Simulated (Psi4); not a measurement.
# Polarizability calculation of C2H5B

System: C2H5B, SMILES BC=C.
Method: HF/pcseg-1, RHF (Psi4 1.11).

The geometry comes from this level: PBE0-D4/def2-TZVP.

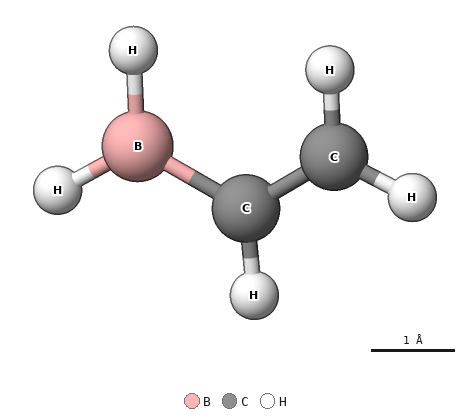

Figure 1. The structure as given in the input (ball-and-stick view, seen at a tilt). Bond lengths as drawn: B–C 1.53 Å, B–H 1.20 Å, C–C 1.34 Å and C–H 1.09 Å.

The input (input.inp):
```
memory 1600 mb

molecule {
  B     -0.619200     0.876300    -0.693900
  C      0.322000     0.273500     0.357500
  C      0.459500    -1.054300     0.465500
  H     -1.226400     0.135900    -1.414800
  H     -0.762800     2.058300    -0.813400
  H      0.897400     0.899500     1.037300
  H     -0.092700    -1.722500    -0.189400
  H      1.114300    -1.523800     1.195500
  units angstrom
  symmetry c1
}

set {
  basis pcseg-1
  puream true
  scf_type pk
}

result, w = properties('scf', properties=['dipole_polarizabilities'], return_wfn=True)
```

Command:
```bash
psi4 -i input.inp -o input.out -n 1
```

The program's output:
```
Psi4 1.11 release

   => Loading Basis Set <=

    Name: PCSEG-1
    Role: ORBITAL
    Keyword: BASIS

         ---------------------------------------------------------
                                   SCF
                              RHF Reference
                        1 Threads,   1525 MiB Core
         ---------------------------------------------------------

  ==> Geometry <==

    Molecular point group: c1
    Full point group: C1

    Geometry (in Angstrom), charge = 0, multiplicity = 1:

       Center              X                  Y                   Z               Mass
    ------------   -----------------  -----------------  -----------------  -----------------
         B           -0.681381932511     0.873202245970    -0.745097935052    11.009305360000
         C            0.259818067489     0.270402245970     0.306302064948    12.000000000000
         C            0.397318067489    -1.057397754030     0.414302064948    12.000000000000
         H           -1.288581932511     0.132802245970    -1.465997935052     1.007825032230
         H           -0.824981932511     2.055202245970    -0.864597935052     1.007825032230
         H            0.835218067489     0.896402245970     0.986102064948     1.007825032230
         H           -0.154881932511    -1.725597754030    -0.240597935052     1.007825032230
         H            1.052118067489    -1.526897754030     1.144302064948     1.007825032230

  Running in c1 symmetry.

  Rotational constants: A =      1.61635  B =      0.34203  C =      0.28229 [cm^-1]
  Rotational constants: A =  48457.09703  B =  10253.66076  C =   8462.88931 [MHz]
  Nuclear repulsion =   58.087442208705703

  Charge       = 0
  Multiplicity = 1
  Electrons    = 22
  Nalpha       = 11
  Nbeta        = 11

  ==> Algorithm <==

  SCF Algorithm Type is PK.
  DIIS enabled.
  MOM disabled.
  Fractional occupation disabled.
  Guess Type is SAD.
  Energy threshold   = 1.00e-06
  Density threshold  = 1.00e-06
  Integral threshold = 1.00e-12

  ==> Primary Basis <==

  Basis Set: PCSEG-1
    Blend: PCSEG-1
    Number of shells: 33
    Number of basis functions: 67
    Number of Cartesian functions: 70
    Spherical Harmonics?: true
    Max angular momentum: 2

  ==> Integral Setup <==

  Using in-core PK algorithm.
   Calculation information:
      Number of atoms:                   8
      Number of AO shells:              33
      Number of primitives:             64
      Number of atomic orbitals:        70
      Number of basis functions:        67

      Integral cutoff                 1.00e-12
      Number of threads:                 1

  Performing in-core PK
  Using 5191562 doubles for integral storage.
  We computed 154500 shell quartets total.
  Whereas there are 157641 unique shell quartets.

  ==> DiskJK: Disk-Based J/K Matrices <==

    J tasked:                  Yes
    K tasked:                  Yes
    wK tasked:                  No
    Memory [MiB]:             1144
    Schwarz Cutoff:          1E-12

  Minimum eigenvalue in the overlap matrix is 4.2807164076E-03.
  Reciprocal condition number of the overlap matrix is 7.9295342680E-04.
    Using symmetric orthogonalization.

  ==> Pre-Iterations <==

  SCF Guess: Superposition of Atomic Densities via on-the-fly atomic UHF (no occupation information).

   -------------------------
    Irrep   Nso     Nmo
   -------------------------
     A         67      67
   -------------------------
    Total      67      67
   -------------------------

  ==> Iterations <==

                        Total Energy        Delta E     RMS |[F,P]|

   @RHF iter SAD:  -102.27864435827837   -1.02279e+02   0.00000e+00
   @RHF iter   1:  -103.19351093330769   -9.14867e-01   4.84515e-03 DIIS/ADIIS
   @RHF iter   2:  -103.25385504398210   -6.03441e-02   2.06798e-03 DIIS/ADIIS
   @RHF iter   3:  -103.26441497315858   -1.05599e-02   4.12995e-04 DIIS/ADIIS
   @RHF iter   4:  -103.26506831202505   -6.53339e-04   1.26181e-04 DIIS/ADIIS
   @RHF iter   5:  -103.26511168638925   -4.33744e-05   2.27940e-05 DIIS
   @RHF iter   6:  -103.26511597018259   -4.28379e-06   1.22456e-05 DIIS
   @RHF iter   7:  -103.26511680538530   -8.35203e-07   4.31669e-06 DIIS
   @RHF iter   8:  -103.26511695464018   -1.49255e-07   7.66598e-07 DIIS
  Energy and wave function converged.

  ==> Post-Iterations <==

    Orbital Energies [Eh]
    ---------------------

    Doubly Occupied:

       1A    -11.252096     2A    -11.205565     3A     -7.591449
       4A     -1.048893     5A     -0.807261     6A     -0.690321
       7A     -0.628011     8A     -0.565117     9A     -0.477464
      10A     -0.470309    11A     -0.391435

    Virtual:

      12A      0.060319    13A      0.175900    14A      0.186782
      15A      0.199688    16A      0.222176    17A      0.249557
      18A      0.285458    19A      0.303807    20A      0.371407
      21A      0.471552    22A      0.501240    23A      0.503697
      24A      0.579840    25A      0.665770    26A      0.713530
      27A      0.722762    28A      0.779580    29A      0.795916
      30A      0.850050    31A      0.863613    32A      0.915089
      33A      0.965727    34A      1.012673    35A      1.044680
      36A      1.203764    37A      1.315387    38A      1.513497
      39A      1.544119    40A      1.627301    41A      1.677014
      42A      1.863425    43A      1.919592    44A      1.969640
      45A      2.061688    46A      2.105870    47A      2.114902
      48A      2.193273    49A      2.281458    50A      2.336000
      51A      2.384050    52A      2.398147    53A      2.460999
      54A      2.540501    55A      2.606082    56A      2.647468
      57A      2.749356    58A      2.810532    59A      2.837460
      60A      2.872261    61A      3.054357    62A      3.190415
      63A      3.334396    64A      3.456664    65A      3.494955
      66A      3.684602    67A      3.898256

    Final Occupation by Irrep:
              A
    DOCC [    11 ]
    NA   [    11 ]
    NB   [    11 ]

  @RHF Final Energy:  -103.26511695464018

   => Energetics <=

    Nuclear Repulsion Energy =             58.0874422087057027
    One-Electron Energy =                -252.4492174663907349
    Two-Electron Energy =                  91.0966583030448476
    Total Energy =                       -103.2651169546401775

Computation Completed

Properties will be evaluated at   0.000000,   0.000000,   0.000000 [a0]

Properties computed using the SCF density matrix

 Multipole Moments:

 ------------------------------------------------------------------------------------
     Multipole            Electronic (a.u.)      Nuclear  (a.u.)        Total (a.u.)
 ------------------------------------------------------------------------------------

 L = 1.  Multiply by 2.5417464519 to convert [e a0] to [Debye]
 Dipole X            :         -0.0774482            0.2925249            0.2150767
 Dipole Y            :          0.6275494           -0.9903121           -0.3627627
 Dipole Z            :         -0.0651821            0.2973398            0.2321577
 Magnitude           :                                                    0.4814062

 ------------------------------------------------------------------------------------

         ---------------------------------------------------------
                       CPSCF Linear Response Solver
         ---------------------------------------------------------

   ==> Requested Responses <==

    Dipole polarizabilities

   ==> Coupled-Perturbed RHF Solver <==

    Maxiter             =         100
    Convergence         =   1.000E-06
    Number of equations =           3
   -----------------------------------------------------
     Iter   Residual RMS      Max RMS  Remain  Time [s]
   -----------------------------------------------------
    Guess      1.988e+00    2.010e+00       3         0
        1      6.951e-01    9.633e-01       3         0
        2      1.712e-01    2.511e-01       3         0
        3      6.806e-02    8.908e-02       3         0
        4      2.162e-02    2.868e-02       3         1
        5      7.756e-03    8.586e-03       3         1
        6      1.920e-03    2.023e-03       3         1
        7      3.993e-04    4.558e-04       3         1
        8      8.075e-05    9.845e-05       3         1
        9      2.084e-05    2.736e-05       3         1
       10      5.972e-06    8.104e-06       3         1
       11      1.792e-06    2.490e-06       2         1
       12      4.439e-07    4.633e-07       0         1
   -----------------------------------------------------

    Solver has converged.

   ==> Response Properties <==

    => Dipole polarizabilities <=

              X          Y          Z
    ----- ---------- ---------- ----------
      X     25.95333   -5.11656    9.71710
      Y     -5.11656   50.63274   -4.60312
      Z      9.71710   -4.60312   28.19165

	total time  =          1 seconds =       0.02 minutes

    Psi4 run time: 0:00:01.40
```

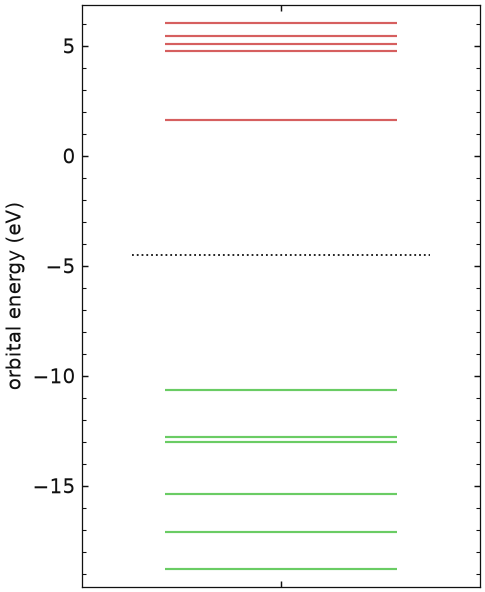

Figure 2. Orbital energies near the frontier; the dotted line parts filled from empty levels, and levels within 0.02 eV of each other stand side by side. Highest filled −10.65 eV, lowest empty 1.64 eV, 12.29 eV apart.

Summary:

- outcome: converged
- total energy: −103.265117 hartree
- basis functions: 67
- HOMO: −10.65 eV
- LUMO: 1.64 eV
- dipole moment: 1.22 D
- hardware: 1 thread of AMD EPYC (Zen 5), 16 GiB of memory available, shared host
- wall time: 2.1 s
- peak memory: 0.22 GiB
